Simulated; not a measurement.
# Run report: AlH3BrF, molecular dynamics (part 1 of 3)

- system: AlH3BrF
- method: RKS r2SCANh-D4/def2-SVP

It belongs to a series of runs on one base structure; here: dynamics from the highest image of the converged band. Figures and captions count atoms from 1; the log counts them from 0 in places.

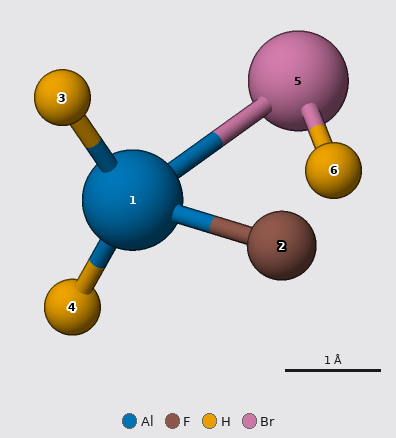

**Figure 1.** The starting structure (ball-and-stick view, seen at a tilt; atoms are numbered from 1 in the order of the input). Sticks mark near contacts.

## Summary

```json
{"quantity": "outcome", "value": "finished"}
{"quantity": "mean temperature over the second half", "value": "370 K"}
{"quantity": "trajectory", "value": "200 steps, 100 fs"}
{"quantity": "ensemble", "value": "nve"}
{"quantity": "temperature in the input", "value": "300.0 K"}
{"quantity": "time step", "value": "0.5 fs"}
{"quantity": "potential energy (last step)", "value": "−79395.6489 eV"}
{"quantity": "mean-field energy (last step)", "value": "−79395.6254 eV"}
{"quantity": "largest force (length of the vector) (last step)", "value": "2.721 eV/Å"}
{"quantity": "hardware", "value": "2 threads of Arm Neoverse V2, 24 GiB of memory available, shared host"}
{"quantity": "wall time", "value": "6.8 min (CPU time 13 min)"}
{"quantity": "peak memory", "value": "0.17 GiB"}
```

So short a trajectory is not equilibrated.

## The input
```yaml
crystal:
  periodic: [false, false, false]
  atoms:
    - { symbol: Al, position_ang: [0.011056, -0.151848, 0.011772] }
    - { symbol: F, position_ang: [0.016946, 0.061052, 1.780781] }
    - { symbol: H, position_ang: [1.414067, 0.144058, -0.633703] }
    - { symbol: H, position_ang: [-1.414313, 0.063111, -0.616512] }
    - { symbol: Br, position_ang: [0.083589, -2.580742, 0.938033] }
    - { symbol: H, position_ang: [0.054353, -1.293033, 1.838529] }
basis:
  gaussian: { orbitals: def2-SVP }
hamiltonian:
  xc: r2scanh
  dispersion: d4
md:
  timestep: 0.5
  n_steps: 200
  ensemble: nve
  temperature: 300.0
  initial_velocities: maxwell_boltzmann
  seed: 6069
```

Run as:
```bash
dft run input.yaml --threads 2 --pin off --max-ram 3072MiB --backend cpu --events-out ev --progress --plain --runs-dir out
```

## Log
```
Engine: dft, aarch64-unknown-linux-gnu
Functional definition: r2SCANh
  parameter a = 0.1
  parameter k0 = 0.174
  parameter k1 = 0.065
  parameter a1 = 4.9479
  exchange = (1 - a)*r2scan_x(k0 = k0, k1 = k1, a1 = a1) + a*exact_x
  correlation = r2scan_c
801 factors; integrals over basis functions are off by at most 3.8e-4 eV
mean field evaluation 1: about -79394.1728 eV, gradient 2.9e1 eV
mean field evaluation 2: about -79391.7341 eV, gradient 5.0e1 eV
mean field evaluation 4: about -79395.6022 eV, gradient 1.0e0 eV
mean field evaluation 8: about -79395.6075 eV, gradient 6.0e-3 eV
mean field -79395.60746976 eV, -2917.7347582382 hartree, gradient 2.8e-5 eV, S^2 0.000000; 0 other end points of the search recorded, 0 dependent functions left out
the calculation of the forces begins
reference -79395.60747905 eV, -2917.7347585793 hartree; 30, 30 occupied and 49, 49 virtual orbitals, 801 factors
md step     0: t =     0.00 fs  T =   300.0 K  F+E_penalty+E_count = -79395.63138155 eV  E_kin = 0.155112 eV  conserved = -79395.47626955 eV  (22 SCF iters)
these checks for a lower state are left out or cut short: starts, cluster_reference, orbital_swaps, neighbouring_geometries, increment
801 factors; integrals over basis functions are off by at most 3.8e-4 eV
mean field evaluation 16: about -79395.6025 eV, gradient 6.8e-4 eV
mean field -79395.60513936 eV, -2917.7346725974 hartree, gradient 3.8e-5 eV, S^2 0.000000; 0 other end points of the search recorded, 0 dependent functions left out
the calculation of the forces begins
reference -79395.60514864 eV, -2917.7346729385 hartree; 30, 30 occupied and 49, 49 virtual orbitals, 801 factors
md step     1: t =     0.50 fs  T =   295.5 K  F+E_penalty+E_count = -79395.62904920 eV  E_kin = 0.152804 eV  conserved = -79395.47624481 eV  (25 SCF iters)
[... from here on the SCF iterations and repeated set-up lines of each step are left out, up to the last step ...]
md step     2: t =     1.00 fs  T =   282.9 K  F+E_penalty+E_count = -79395.62245930 eV  E_kin = 0.146267 eV  conserved = -79395.47619205 eV  (25 SCF iters)
md step     3: t =     1.50 fs  T =   263.6 K  F+E_penalty+E_count = -79395.61241941 eV  E_kin = 0.136299 eV  conserved = -79395.47612013 eV  (25 SCF iters)
md step     4: t =     2.00 fs  T =   239.9 K  F+E_penalty+E_count = -79395.60005198 eV  E_kin = 0.124014 eV  conserved = -79395.47603828 eV  (24 SCF iters)
md step     5: t =     2.50 fs  T =   214.1 K  F+E_penalty+E_count = -79395.58664236 eV  E_kin = 0.110686 eV  conserved = -79395.47595600 eV  (24 SCF iters)
md step     6: t =     3.00 fs  T =   188.8 K  F+E_penalty+E_count = -79395.57348797 eV  E_kin = 0.097606 eV  conserved = -79395.47588198 eV  (22 SCF iters)
md step     7: t =     3.50 fs  T =   166.2 K  F+E_penalty+E_count = -79395.56176358 eV  E_kin = 0.085941 eV  conserved = -79395.47582272 eV  (23 SCF iters)
md step     8: t =     4.00 fs  T =   148.2 K  F+E_penalty+E_count = -79395.55241400 eV  E_kin = 0.076631 eV  conserved = -79395.47578273 eV  (21 SCF iters)
md step     9: t =     4.50 fs  T =   136.0 K  F+E_penalty+E_count = -79395.54607715 eV  E_kin = 0.070312 eV  conserved = -79395.47576482 eV  (21 SCF iters)
md step    10: t =     5.00 fs  T =   130.1 K  F+E_penalty+E_count = -79395.54303872 eV  E_kin = 0.067269 eV  conserved = -79395.47576974 eV  (21 SCF iters)
md step    11: t =     5.50 fs  T =   130.4 K  F+E_penalty+E_count = -79395.54321994 eV  E_kin = 0.067424 eV  conserved = -79395.47579632 eV  (21 SCF iters)
md step    12: t =     6.00 fs  T =   136.1 K  F+E_penalty+E_count = -79395.54619636 eV  E_kin = 0.070355 eV  conserved = -79395.47584166 eV  (22 SCF iters)
md step    13: t =     6.50 fs  T =   145.7 K  F+E_penalty+E_count = -79395.55124470 eV  E_kin = 0.075343 eV  conserved = -79395.47590142 eV  (22 SCF iters)
md step    14: t =     7.00 fs  T =   157.5 K  F+E_penalty+E_count = -79395.55741438 eV  E_kin = 0.081444 eV  conserved = -79395.47597011 eV  (23 SCF iters)
md step    15: t =     7.50 fs  T =   169.4 K  F+E_penalty+E_count = -79395.56362028 eV  E_kin = 0.087580 eV  conserved = -79395.47604075 eV  (24 SCF iters)
md step    16: t =     8.00 fs  T =   179.2 K  F+E_penalty+E_count = -79395.56875569 eV  E_kin = 0.092650 eV  conserved = -79395.47610558 eV  (24 SCF iters)
md step    17: t =     8.50 fs  T =   185.0 K  F+E_penalty+E_count = -79395.57181983 eV  E_kin = 0.095664 eV  conserved = -79395.47615571 eV  (25 SCF iters)
md step    18: t =     9.00 fs  T =   185.4 K  F+E_penalty+E_count = -79395.57205658 eV  E_kin = 0.095874 eV  conserved = -79395.47618270 eV  (25 SCF iters)
md step    19: t =     9.50 fs  T =   179.7 K  F+E_penalty+E_count = -79395.56908767 eV  E_kin = 0.092908 eV  conserved = -79395.47617929 eV  (23 SCF iters)
md step    20: t =    10.00 fs  T =   168.0 K  F+E_penalty+E_count = -79395.56302484 eV  E_kin = 0.086884 eV  conserved = -79395.47614124 eV  (24 SCF iters)
md step    21: t =    10.50 fs  T =   151.8 K  F+E_penalty+E_count = -79395.55453426 eV  E_kin = 0.078466 eV  conserved = -79395.47606789 eV  (24 SCF iters)
md step    22: t =    11.00 fs  T =   133.2 K  F+E_penalty+E_count = -79395.54482022 eV  E_kin = 0.068852 eV  conserved = -79395.47596810 eV  (24 SCF iters)
md step    23: t =    11.50 fs  T =   115.3 K  F+E_penalty+E_count = -79395.53548697 eV  E_kin = 0.059630 eV  conserved = -79395.47585658 eV  (25 SCF iters)
md step    24: t =    12.00 fs  T =   101.6 K  F+E_penalty+E_count = -79395.52829774 eV  E_kin = 0.052543 eV  conserved = -79395.47575509 eV  (26 SCF iters)
md step    25: t =    12.50 fs  T =    95.1 K  F+E_penalty+E_count = -79395.52485023 eV  E_kin = 0.049166 eV  conserved = -79395.47568449 eV  (25 SCF iters)
md step    26: t =    13.00 fs  T =    97.8 K  F+E_penalty+E_count = -79395.52625077 eV  E_kin = 0.050590 eV  conserved = -79395.47566041 eV  (26 SCF iters)
md step    27: t =    13.50 fs  T =   110.6 K  F+E_penalty+E_count = -79395.53286904 eV  E_kin = 0.057180 eV  conserved = -79395.47568922 eV  (26 SCF iters)
md step    28: t =    14.00 fs  T =   132.4 K  F+E_penalty+E_count = -79395.54424515 eV  E_kin = 0.068480 eV  conserved = -79395.47576510 eV  (25 SCF iters)
md step    29: t =    14.50 fs  T =   161.1 K  F+E_penalty+E_count = -79395.55918098 eV  E_kin = 0.083309 eV  conserved = -79395.47587228 eV  (25 SCF iters)
md step    30: t =    15.00 fs  T =   193.4 K  F+E_penalty+E_count = -79395.57598472 eV  E_kin = 0.099994 eV  conserved = -79395.47599052 eV  (24 SCF iters)
md step    31: t =    15.50 fs  T =   225.7 K  F+E_penalty+E_count = -79395.59279162 eV  E_kin = 0.116692 eV  conserved = -79395.47609955 eV  (23 SCF iters)
md step    32: t =    16.00 fs  T =   254.7 K  F+E_penalty+E_count = -79395.60787681 eV  E_kin = 0.131691 eV  conserved = -79395.47618544 eV  (24 SCF iters)
md step    33: t =    16.50 fs  T =   277.8 K  F+E_penalty+E_count = -79395.61988126 eV  E_kin = 0.143640 eV  conserved = -79395.47624141 eV  (23 SCF iters)
md step    34: t =    17.00 fs  T =   293.3 K  F+E_penalty+E_count = -79395.62792591 eV  E_kin = 0.151656 eV  conserved = -79395.47627012 eV  (23 SCF iters)
md step    35: t =    17.50 fs  T =   300.4 K  F+E_penalty+E_count = -79395.63160645 eV  E_kin = 0.155329 eV  conserved = -79395.47627704 eV  (23 SCF iters)
md step    36: t =    18.00 fs  T =   299.1 K  F+E_penalty+E_count = -79395.63091883 eV  E_kin = 0.154651 eV  conserved = -79395.47626780 eV  (23 SCF iters)
md step    37: t =    18.50 fs  T =   290.0 K  F+E_penalty+E_count = -79395.62617220 eV  E_kin = 0.149927 eV  conserved = -79395.47624556 eV  (23 SCF iters)
md step    38: t =    19.00 fs  T =   274.1 K  F+E_penalty+E_count = -79395.61794122 eV  E_kin = 0.141732 eV  conserved = -79395.47620889 eV  (23 SCF iters)
md step    39: t =    19.50 fs  T =   253.3 K  F+E_penalty+E_count = -79395.60709384 eV  E_kin = 0.130946 eV  conserved = -79395.47614797 eV  (24 SCF iters)
md step    40: t =    20.00 fs  T =   229.9 K  F+E_penalty+E_count = -79395.59491098 eV  E_kin = 0.118860 eV  conserved = -79395.47605110 eV  (23 SCF iters)
md step    41: t =    20.50 fs  T =   207.5 K  F+E_penalty+E_count = -79395.58322412 eV  E_kin = 0.107310 eV  conserved = -79395.47591405 eV  (23 SCF iters)
md step    42: t =    21.00 fs  T =   190.8 K  F+E_penalty+E_count = -79395.57442723 eV  E_kin = 0.098674 eV  conserved = -79395.47575348 eV  (23 SCF iters)
md step    43: t =    21.50 fs  T =   184.8 K  F+E_penalty+E_count = -79395.57117937 eV  E_kin = 0.095567 eV  conserved = -79395.47561265 eV  (23 SCF iters)
md step    44: t =    22.00 fs  T =   193.7 K  F+E_penalty+E_count = -79395.57572314 eV  E_kin = 0.100172 eV  conserved = -79395.47555116 eV  (24 SCF iters)
md step    45: t =    22.50 fs  T =   219.3 K  F+E_penalty+E_count = -79395.58899930 eV  E_kin = 0.113386 eV  conserved = -79395.47561363 eV  (24 SCF iters)
md step    46: t =    23.00 fs  T =   259.6 K  F+E_penalty+E_count = -79395.61000441 eV  E_kin = 0.134204 eV  conserved = -79395.47580007 eV  (24 SCF iters)
md step    47: t =    23.50 fs  T =   309.0 K  F+E_penalty+E_count = -79395.63581497 eV  E_kin = 0.159755 eV  conserved = -79395.47606033 eV  (23 SCF iters)
md step    48: t =    24.00 fs  T =   359.8 K  F+E_penalty+E_count = -79395.66234265 eV  E_kin = 0.186021 eV  conserved = -79395.47632124 eV  (23 SCF iters)
md step    49: t =    24.50 fs  T =   404.1 K  F+E_penalty+E_count = -79395.68544533 eV  E_kin = 0.208925 eV  conserved = -79395.47652018 eV  (23 SCF iters)
md step    50: t =    25.00 fs  T =   435.7 K  F+E_penalty+E_count = -79395.70189094 eV  E_kin = 0.225265 eV  conserved = -79395.47662611 eV  (24 SCF iters)
md step    51: t =    25.50 fs  T =   451.1 K  F+E_penalty+E_count = -79395.70986842 eV  E_kin = 0.233231 eV  conserved = -79395.47663758 eV  (24 SCF iters)
md step    52: t =    26.00 fs  T =   449.6 K  F+E_penalty+E_count = -79395.70905005 eV  E_kin = 0.232480 eV  conserved = -79395.47657045 eV  (24 SCF iters)
md step    53: t =    26.50 fs  T =   433.1 K  F+E_penalty+E_count = -79395.70037716 eV  E_kin = 0.223932 eV  conserved = -79395.47644536 eV  (24 SCF iters)
md step    54: t =    27.00 fs  T =   405.1 K  F+E_penalty+E_count = -79395.68574921 eV  E_kin = 0.209468 eV  conserved = -79395.47628171 eV  (24 SCF iters)
md step    55: t =    27.50 fs  T =   370.6 K  F+E_penalty+E_count = -79395.66770711 eV  E_kin = 0.191608 eV  conserved = -79395.47609912 eV  (24 SCF iters)
md step    56: t =    28.00 fs  T =   335.0 K  F+E_penalty+E_count = -79395.64911507 eV  E_kin = 0.173198 eV  conserved = -79395.47591729 eV  (24 SCF iters)
md step    57: t =    28.50 fs  T =   303.8 K  F+E_penalty+E_count = -79395.63283662 eV  E_kin = 0.157081 eV  conserved = -79395.47575579 eV  (24 SCF iters)
md step    58: t =    29.00 fs  T =   281.9 K  F+E_penalty+E_count = -79395.62140801 eV  E_kin = 0.145772 eV  conserved = -79395.47563575 eV  (22 SCF iters)
md step    59: t =    29.50 fs  T =   273.0 K  F+E_penalty+E_count = -79395.61671983 eV  E_kin = 0.141147 eV  conserved = -79395.47557264 eV  (21 SCF iters)
md step    60: t =    30.00 fs  T =   278.9 K  F+E_penalty+E_count = -79395.61976550 eV  E_kin = 0.144189 eV  conserved = -79395.47557612 eV  (24 SCF iters)
md step    61: t =    30.50 fs  T =   299.5 K  F+E_penalty+E_count = -79395.63048968 eV  E_kin = 0.154841 eV  conserved = -79395.47564852 eV  (24 SCF iters)
md step    62: t =    31.00 fs  T =   332.6 K  F+E_penalty+E_count = -79395.64775748 eV  E_kin = 0.171971 eV  conserved = -79395.47578651 eV  (25 SCF iters)
md step    63: t =    31.50 fs  T =   374.1 K  F+E_penalty+E_count = -79395.66942420 eV  E_kin = 0.193443 eV  conserved = -79395.47598126 eV  (24 SCF iters)
md step    64: t =    32.00 fs  T =   418.3 K  F+E_penalty+E_count = -79395.69248022 eV  E_kin = 0.216257 eV  conserved = -79395.47622343 eV  (24 SCF iters)
md step    65: t =    32.50 fs  T =   457.9 K  F+E_penalty+E_count = -79395.71324527 eV  E_kin = 0.236748 eV  conserved = -79395.47649725 eV  (24 SCF iters)
md step    66: t =    33.00 fs  T =   485.3 K  F+E_penalty+E_count = -79395.72767536 eV  E_kin = 0.250905 eV  conserved = -79395.47677029 eV  (24 SCF iters)
md step    67: t =    33.50 fs  T =   493.1 K  F+E_penalty+E_count = -79395.73193331 eV  E_kin = 0.254954 eV  conserved = -79395.47697889 eV  (23 SCF iters)
md step    68: t =    34.00 fs  T =   476.6 K  F+E_penalty+E_count = -79395.72342258 eV  E_kin = 0.246401 eV  conserved = -79395.47702116 eV  (23 SCF iters)
md step    69: t =    34.50 fs  T =   436.2 K  F+E_penalty+E_count = -79395.70230687 eV  E_kin = 0.225515 eV  conserved = -79395.47679203 eV  (23 SCF iters)
md step    70: t =    35.00 fs  T =   380.4 K  F+E_penalty+E_count = -79395.67293991 eV  E_kin = 0.196665 eV  conserved = -79395.47627494 eV  (23 SCF iters)
md step    71: t =    35.50 fs  T =   325.3 K  F+E_penalty+E_count = -79395.64385581 eV  E_kin = 0.168215 eV  conserved = -79395.47564036 eV  (23 SCF iters)
md step    72: t =    36.00 fs  T =   289.7 K  F+E_penalty+E_count = -79395.62501247 eV  E_kin = 0.149796 eV  conserved = -79395.47521623 eV  (23 SCF iters)
md step    73: t =    36.50 fs  T =   285.6 K  F+E_penalty+E_count = -79395.62292110 eV  E_kin = 0.147664 eV  conserved = -79395.47525676 eV  (21 SCF iters)
md step    74: t =    37.00 fs  T =   311.9 K  F+E_penalty+E_count = -79395.63698186 eV  E_kin = 0.161268 eV  conserved = -79395.47571402 eV  (24 SCF iters)
md step    75: t =    37.50 fs  T =   355.7 K  F+E_penalty+E_count = -79395.66017592 eV  E_kin = 0.183890 eV  conserved = -79395.47628612 eV  (23 SCF iters)
md step    76: t =    38.00 fs  T =   399.9 K  F+E_penalty+E_count = -79395.68345484 eV  E_kin = 0.206774 eV  conserved = -79395.47668107 eV  (23 SCF iters)
md step    77: t =    38.50 fs  T =   432.0 K  F+E_penalty+E_count = -79395.70015322 eV  E_kin = 0.223358 eV  conserved = -79395.47679542 eV  (25 SCF iters)
md step    78: t =    39.00 fs  T =   446.9 K  F+E_penalty+E_count = -79395.70777275 eV  E_kin = 0.231082 eV  conserved = -79395.47669071 eV  (24 SCF iters)
md step    79: t =    39.50 fs  T =   446.4 K  F+E_penalty+E_count = -79395.70728665 eV  E_kin = 0.230805 eV  conserved = -79395.47648210 eV  (24 SCF iters)
md step    80: t =    40.00 fs  T =   435.6 K  F+E_penalty+E_count = -79395.70149016 eV  E_kin = 0.225228 eV  conserved = -79395.47626240 eV  (24 SCF iters)
md step    81: t =    40.50 fs  T =   420.6 K  F+E_penalty+E_count = -79395.69357271 eV  E_kin = 0.217492 eV  conserved = -79395.47608101 eV  (24 SCF iters)
md step    82: t =    41.00 fs  T =   406.8 K  F+E_penalty+E_count = -79395.68629819 eV  E_kin = 0.210346 eV  conserved = -79395.47595264 eV  (23 SCF iters)
md step    83: t =    41.50 fs  T =   398.1 K  F+E_penalty+E_count = -79395.68169952 eV  E_kin = 0.205825 eV  conserved = -79395.47587499 eV  (25 SCF iters)
md step    84: t =    42.00 fs  T =   396.9 K  F+E_penalty+E_count = -79395.68105642 eV  E_kin = 0.205216 eV  conserved = -79395.47584084 eV  (23 SCF iters)
md step    85: t =    42.50 fs  T =   404.5 K  F+E_penalty+E_count = -79395.68496796 eV  E_kin = 0.209121 eV  conserved = -79395.47584673 eV  (23 SCF iters)
md step    86: t =    43.00 fs  T =   420.7 K  F+E_penalty+E_count = -79395.69339224 eV  E_kin = 0.217496 eV  conserved = -79395.47589656 eV  (24 SCF iters)
md step    87: t =    43.50 fs  T =   444.0 K  F+E_penalty+E_count = -79395.70559093 eV  E_kin = 0.229588 eV  conserved = -79395.47600317 eV  (23 SCF iters)
md step    88: t =    44.00 fs  T =   471.5 K  F+E_penalty+E_count = -79395.71996315 eV  E_kin = 0.243780 eV  conserved = -79395.47618345 eV  (23 SCF iters)
md step    89: t =    44.50 fs  T =   497.8 K  F+E_penalty+E_count = -79395.73383875 eV  E_kin = 0.257392 eV  conserved = -79395.47644706 eV  (23 SCF iters)
md step    90: t =    45.00 fs  T =   515.8 K  F+E_penalty+E_count = -79395.74344600 eV  E_kin = 0.266682 eV  conserved = -79395.47676429 eV  (23 SCF iters)
md step    91: t =    45.50 fs  T =   517.3 K  F+E_penalty+E_count = -79395.74450019 eV  E_kin = 0.267469 eV  conserved = -79395.47703121 eV  (24 SCF iters)
md step    92: t =    46.00 fs  T =   496.8 K  F+E_penalty+E_count = -79395.73390715 eV  E_kin = 0.256852 eV  conserved = -79395.47705546 eV  (24 SCF iters)
md step    93: t =    46.50 fs  T =   456.3 K  F+E_penalty+E_count = -79395.71260049 eV  E_kin = 0.235950 eV  conserved = -79395.47665031 eV  (25 SCF iters)
md step    94: t =    47.00 fs  T =   410.3 K  F+E_penalty+E_count = -79395.68798517 eV  E_kin = 0.212126 eV  conserved = -79395.47585883 eV  (23 SCF iters)
md step    95: t =    47.50 fs  T =   382.3 K  F+E_penalty+E_count = -79395.67276995 eV  E_kin = 0.197648 eV  conserved = -79395.47512171 eV  (23 SCF iters)
md step    96: t =    48.00 fs  T =   393.0 K  F+E_penalty+E_count = -79395.67820417 eV  E_kin = 0.203177 eV  conserved = -79395.47502688 eV  (24 SCF iters)
md step    97: t =    48.50 fs  T =   444.6 K  F+E_penalty+E_count = -79395.70561531 eV  E_kin = 0.229888 eV  conserved = -79395.47572764 eV  (24 SCF iters)
md step    98: t =    49.00 fs  T =   517.5 K  F+E_penalty+E_count = -79395.74429842 eV  E_kin = 0.267549 eV  conserved = -79395.47674971 eV  (23 SCF iters)
md step    99: t =    49.50 fs  T =   581.8 K  F+E_penalty+E_count = -79395.77830954 eV  E_kin = 0.300831 eV  conserved = -79395.47747831 eV  (24 SCF iters)
md step   100: t =    50.00 fs  T =   614.9 K  F+E_penalty+E_count = -79395.79558131 eV  E_kin = 0.317931 eV  conserved = -79395.47764988 eV  (24 SCF iters)
md step   101: t =    50.50 fs  T =   609.0 K  F+E_penalty+E_count = -79395.79227518 eV  E_kin = 0.314902 eV  conserved = -79395.47737313 eV  (25 SCF iters)
md step   102: t =    51.00 fs  T =   570.1 K  F+E_penalty+E_count = -79395.77163045 eV  E_kin = 0.294746 eV  conserved = -79395.47688471 eV  (24 SCF iters)
```
